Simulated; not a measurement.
# Hybrid functionals on random alloy of the polar orthorhombic (Pca2_1) HfO2-TiO2 line, x = 0.5 (96 atoms), part 3 of 3

What does exact exchange change in random alloy of the polar orthorhombic (Pca2_1) HfO2-TiO2 line, x = 0.5 (96 atoms)?

Kohn-Sham DFT, PBE, PAW (set soft_2), plane waves.

The cell: 16 Ti, 16 Hf and 64 O. The host structure and its lattice constant were typed by rule, without a check against the phase diagram. Sampling is at Γ alone, for a cell whose shortest periodic width is 10 Å. No spin–orbit coupling is included.

So far. Step 5 (Functional LDA): Forces differ from the reference by 75 meV/Å r.m.s., 8.8 % of their size; the pressure by -14 GPa and the gap by -0.069 eV. Step 6 (Functional PBEsol): Forces differ from the reference by 41 meV/Å r.m.s., 4.8 % of their size; the pressure by -7.9 GPa and the gap by -0.02 eV.

## 8. What the reference run shows

With the settings judged, the reference run is read for its physics.

Neighbours are counted within 2.82 Å (O-Hf), 2.64 Å (O-Ti).

Length of the force by element and coordination:

```tsv
element	coordination	atoms	mean length of the force (eV/Å)	spread	least	most
Hf	all	16	1.22	0.522	0.453	2.10
O	all	64	1.50	0.652	0.160	2.92
O	3	32	1.65	0.749	0.243	2.92
O	4	32	1.34	0.491	0.160	2.34
Ti	all	16	0.810	0.289	0.408	1.43
```

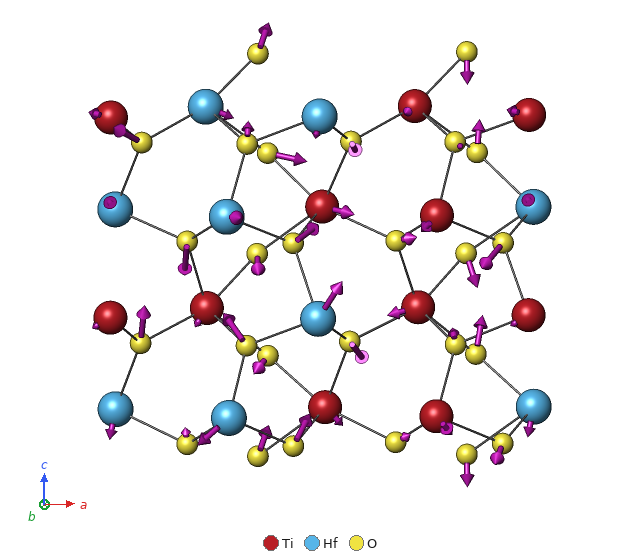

Forces as arrows; the longest in the cell is 2.92 eV/Å. Drawn is a slice 4 Å thick, seen along the normal of the ac plane.

Löwdin charges by element and coordination (they lack the spilled electrons, 0.030 e an atom on average):

```tsv
element	coordination	atoms	mean charge (e)	spread	least	most
Hf	all	16	1.37	0.0076	1.35	1.38
O	all	64	-0.651	0.0094	-0.67	-0.630
O	3	32	-0.647	0.0097	-0.67	-0.630
O	4	32	-0.655	0.007	-0.668	-0.639
Ti	all	16	1.42	0.003	1.41	1.42
```

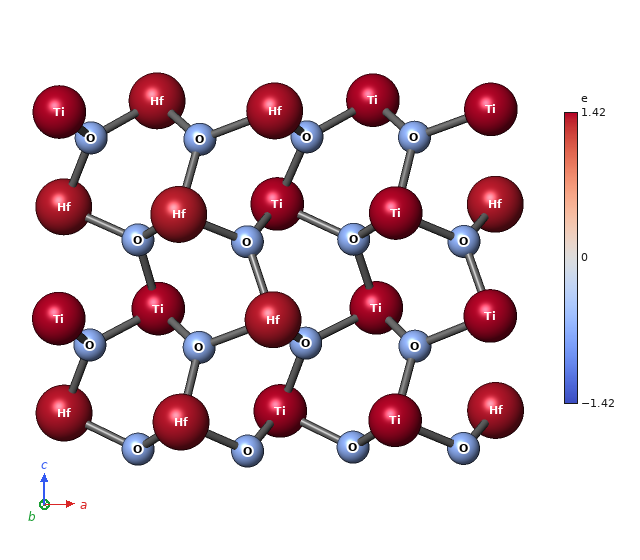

Atoms coloured by Löwdin charge. Drawn is a slice 4 Å thick, seen along the normal of the ac plane.

States in the cell by windows of 1 eV, zero at the Fermi level; the larger projections on atomic orbitals stand beside the total:

```tsv
from (eV)	to (eV)	total	O p	Hf f	Ti d	Hf d	O s
-18	-17	36.8	0.3	0.1	0.7	2.3	27.6
-17	-16	81.0	0.3	0.3	2.6	5.4	68.6
-16	-15	8.2	0.0	0.0	0.3	0.4	7.1
-15	-11	0.0	0.0	0.0	0.0	0.0	0.0
-11	-10	55.8	0.3	55.4	0.0	0.0	0.1
-10	-9	168.2	0.9	166.9	0.0	0.1	0.2
-9	-6	0.0	0.0	0.0	0.0	0.0	0.0
-6	-5	23.0	16.4	0.1	1.6	3.3	0.1
-5	-4	78.4	56.2	0.2	8.7	10.2	0.5
-4	-3	62.4	47.3	0.2	6.4	4.7	1.0
-3	-2	78.0	64.3	0.3	6.3	3.9	0.9
-2	-1	74.9	63.5	0.2	5.7	3.4	0.5
-1	0	65.3	59.3	0.2	3.0	1.5	0.3
0	1	2.1	2.0	0.0	0.0	0.0	0.0
1	2	0.8	0.1	0.0	0.7	0.0	0.0
2	3	64.6	7.3	0.0	54.3	1.5	0.5
3	4	42.0	7.0	0.0	30.8	1.6	1.6
4	5	49.5	10.9	0.0	30.5	4.9	1.8
```

The curve was stored every 0.10 eV, coarse against its broadening of 0.08 eV, so these counts are rough.

With fixed occupations the program's Fermi level is the highest filled level; weight inside the gap is the broadening of levels at its edges.

Between -26 and -18 eV lie 2 more states.

The stored curve holds about 736 of the 992 electrons; the rest, give or take the few that broadening carries across the Fermi level, lie in deeper levels below its range.

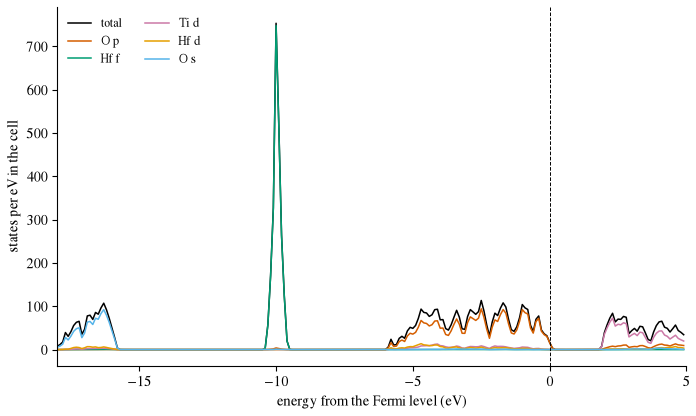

Total and projected density of states, with the broadening of the input.

The levels nearest the highest filled one (over half full), pooled over k-points and spins:

```tsv
level less the highest filled one (eV)	occupation
-0.319	2
-0.246	2
-0.199	2
-0.126	2
-0.111	2
0	2
1.99	0
2.03	0
2.06	0
2.08	0
2.14	0
2.17	0
```

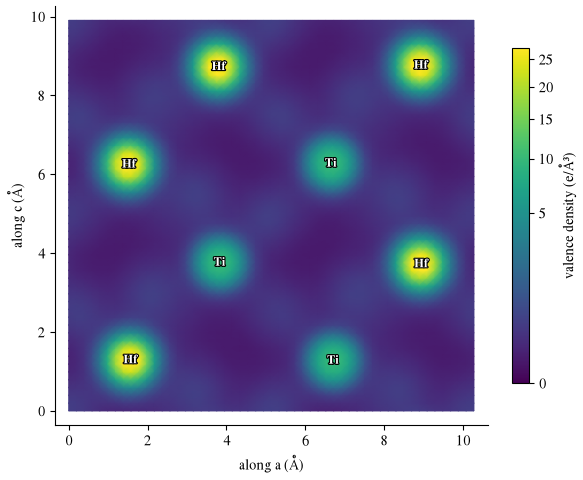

Valence density in the ac plane at fractional y = 0.131, with atoms of Ti and Hf within 0.2 Å of it. It is the smooth field of the valence electrons, not physical close to the nuclei. The map starts off the cell's origin, so that atoms lie inside it. The colour scale is stretched toward low values.

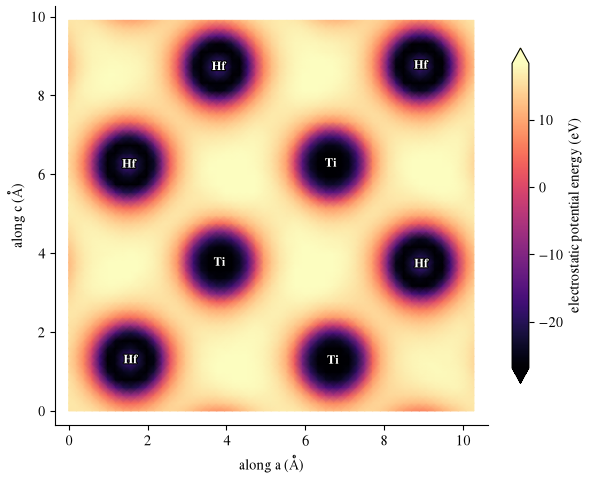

Electrostatic potential energy in the ac plane at fractional y = 0.131, with atoms of Ti and Hf within 0.2 Å of it. With pseudopotentials it is smooth inside the atoms' cores, unlike the true potential. The map starts off the cell's origin, so that atoms lie inside it.

Mean Löwdin charges: Hf +1.37, O -0.65, Ti +1.42 e. The largest share in the top eV of filled states is O p (92 % of the projected weight), and in the lowest eV of empty states Ti d (85 % of the projected weight).

## 9. Structure statistics

These statistics describe the geometry on which the runs were made.

Density 7.70 g/cm³, 10.44 Å³ an atom.

g(r), total and by pair (bins of 0.2 Å):

```tsv
r (Å)	total	O-O	O-Hf	O-Ti	Hf-Hf	Hf-Ti	Ti-Ti
1.90	0.56	0.00	0.91	1.60	0.00	0.00	0.00
2.10	3.16	0.00	7.44	6.74	0.00	0.00	0.00
2.30	0.69	0.00	1.57	1.56	0.00	0.00	0.00
2.50	1.16	2.61	0.00	0.00	0.00	0.00	0.00
2.70	1.60	3.60	0.00	0.00	0.00	0.00	0.00
2.90	0.38	0.85	0.00	0.00	0.00	0.00	0.00
3.10	0.58	0.65	0.64	0.65	0.00	0.00	0.00
3.30	0.67	0.68	0.03	0.03	3.88	2.92	3.05
3.50	1.50	1.43	1.00	1.00	3.15	3.73	4.67
3.70	0.98	0.75	0.46	0.46	3.93	4.26	3.25
3.90	1.16	0.93	1.37	1.46	0.84	1.17	0.85
4.10	1.56	1.11	2.44	2.38	0.00	0.00	0.00
4.30	0.81	0.10	1.74	1.70	0.00	0.00	0.00
4.50	0.66	0.53	0.92	0.98	0.00	0.00	0.00
4.70	0.83	1.14	0.82	0.66	0.00	0.00	0.00
4.90	0.89	1.04	0.39	0.52	2.17	1.79	2.29
5.10	1.24	1.95	0.64	0.57	0.60	1.42	0.47
5.30	0.72	0.61	1.02	1.02	0.00	0.00	0.00
5.50	1.25	1.11	1.73	1.70	0.00	0.00	0.00
5.70	1.09	1.47	0.96	1.01	0.00	0.00	0.00
5.90	0.79	0.93	0.27	0.23	2.31	2.57	1.86
6.10	1.16	0.90	0.88	0.90	3.04	3.06	3.71
6.30	0.95	0.90	0.86	0.88	1.52	1.31	1.51
6.50	0.94	0.56	1.29	1.33	1.11	0.97	0.89
6.70	0.91	0.66	1.36	1.39	0.00	0.07	0.00
6.90	0.84	0.88	0.89	0.78	0.52	0.80	0.57
7.10	1.52	1.84	0.99	1.04	1.97	2.62	1.91
7.30	0.81	0.79	1.02	1.02	0.00	0.06	0.00
```

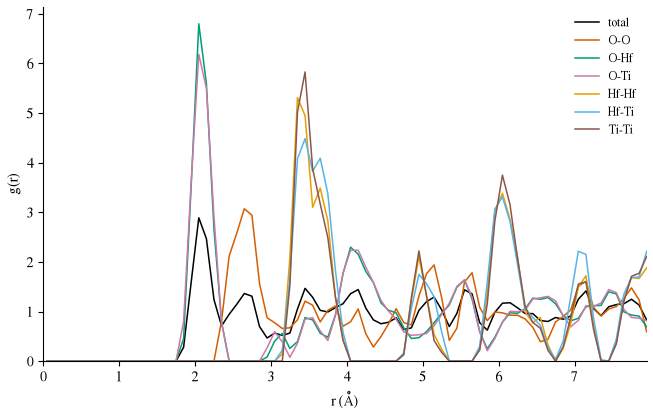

Pair distribution functions, lightly smoothed.

Bonds by pair of elements; cutoffs follow the first minimum of g(r), held within bounds set by covalent radii, and pairs that aren't listed don't count as bonded:

```tsv
pair A-B	cutoff (Å)	bonds	mean length (Å)	spread (Å)	shortest (Å)	B about A	A about B
O-Hf	2.82	112	2.10	0.078	1.93	1.75	7
O-Ti	2.64	112	2.10	0.084	1.95	1.75	7
```

How many atoms have how many bonded neighbours:

```tsv
element	mean	3	4	7
Hf	7	0	0	16
O	3.5	32	32	0
Ti	7	0	0	16
```

First main peaks of g(r), for some of the pairs, lie near 2.69 Å (O-O), 2.09 Å (O-Hf), 2.09 Å (O-Ti) and 3.42 Å (Ti-Ti). By these cutoffs all Hf atoms have 7, 50 % of O atoms have 3 and as many 4 and all Ti atoms have 7 bonded neighbours.

Local excerpt of 13 atoms (numbers count through the whole input) about O80, which bears the longest force; x, y, z are measured from there.

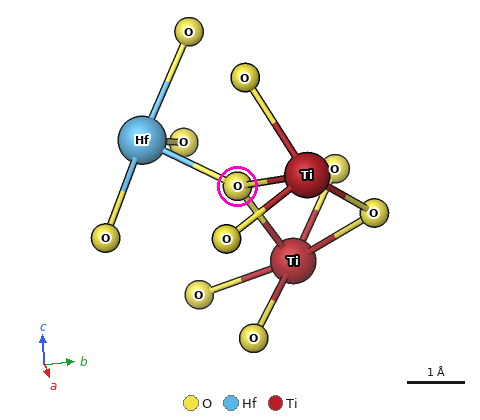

The atoms of the table, within 2.9 Å (arrows a, b, c point along x, y, z); some may hide others; the central atom is ringed.

```tsv
atom	x	y	z	distance (Å)	bonds	Löwdin charge (e)	Fx	Fy	Fz (eV/Å)
O80	0.00	0.00	0.00	0.00	3	-0.64	0.89	2.53	-1.15
Hf2	-0.89	-1.56	0.70	1.93	7	1.37	0.89	-1.05	1.59
Ti73	-0.53	1.02	-1.70	2.06	7	1.42	0.47	0.04	-0.49
Ti76	1.75	1.02	0.74	2.16	7	1.41	-1.01	-0.15	-0.24
O82	0.67	2.35	-0.48	2.49	4	-0.66	0.60	-1.03	0.36
O54	2.56	-0.59	-0.04	2.63	3	-0.64	-0.07	0.51	0.51
O6	-2.58	-0.58	-0.03	2.64	3	-0.64	-0.94	1.78	1.35
O58	0.71	-2.51	-0.50	2.65	4	-0.65	1.11	-0.41	0.18
O89	1.15	0.06	2.47	2.72	3	-0.65	0.74	-0.71	0.20
O77	1.13	0.03	-2.49	2.73	3	-0.66	0.44	-0.37	0.28
O36	-1.87	2.03	-0.52	2.81	4	-0.67	-0.66	-1.04	-0.66
O19	-1.43	-0.57	2.48	2.92	3	-0.64	1.30	1.88	0.69
O7	-1.42	-0.57	-2.52	2.95	3	-0.65	0.85	1.39	1.34
```

The column of bonds counts only the pairs O-Hf within 2.82 Å, O-Ti within 2.64 Å; other neighbours, such as metal atoms beside each other in a compound, aren't counted, and periodic images can show an atom twice.

## 10. Summary of results

```yaml
free_energy_per_atom: -3416.5814 eV/atom
density: 7.695 g/cm³
pressure: 4.404 GPa
r_m_s_force_component: 0.8559 eV/Å
spacing_of_highest_filled_and_lowest_empty_level: 1.987 eV
wall_time_of_the_5_dft_runs: 4.7 min
```

**Reading.** In order of size, the gap is 1.92 eV (LDA), 1.97 eV (PBEsol), 1.99 eV (PBE), 2.30 eV (r2SCAN) and 3.48 eV (HSE06). Among the changes of functional, dispersion, potentials or spin set against this reference, functional HSE06 moves the forces most, by 106 meV/Å r.m.s. (12 %). The gap changes by +1.49 eV with HSE06.

The highest filled and lowest empty levels differ by 1.99 eV at Γ alone; the mesh holds the band edges only if they fold onto it, so the gap at this level can be narrower or closed. By these cutoffs all Hf atoms have 7, 50 % of O atoms have 3 and as many 4 and all Ti atoms have 7 bonded neighbours.

What to keep in mind: The geometry was built by rule, was displaced at random and isn't relaxed at this level: its force components are 0.86 eV/Å r.m.s. The pressure of 4.4 GPa belongs to a cell and atoms that aren't relaxed at this level.

Wall times in the study that this comes from, which may hold more runs than are used here (SCF and DOS, HfTiO4, 96 atoms, k-mesh 1×1×1), all on 4 threads of AMD EPYC 9B45 (Zen 5), shared host:

| level | cutoff | wall time |
| --- | --- | --- |
| PBE | 420 eV | 11 s |
| HSE06 | 420 eV | 3.7 min |
| r2SCAN | 500 eV | 24 s |
| LDA | 420 eV | 11 s |
| PBEsol | 420 eV | 12 s |

[Logs are printed without paths, hosts, clocks, repeated set-up lines and the standing remarks that a program may print on its own settings, such as how far it seeks lower states.]

[Hosts, paths, dates, database ids (printed as entryN), source tags and the programs' standing remarks are cut or masked in the printed files.]
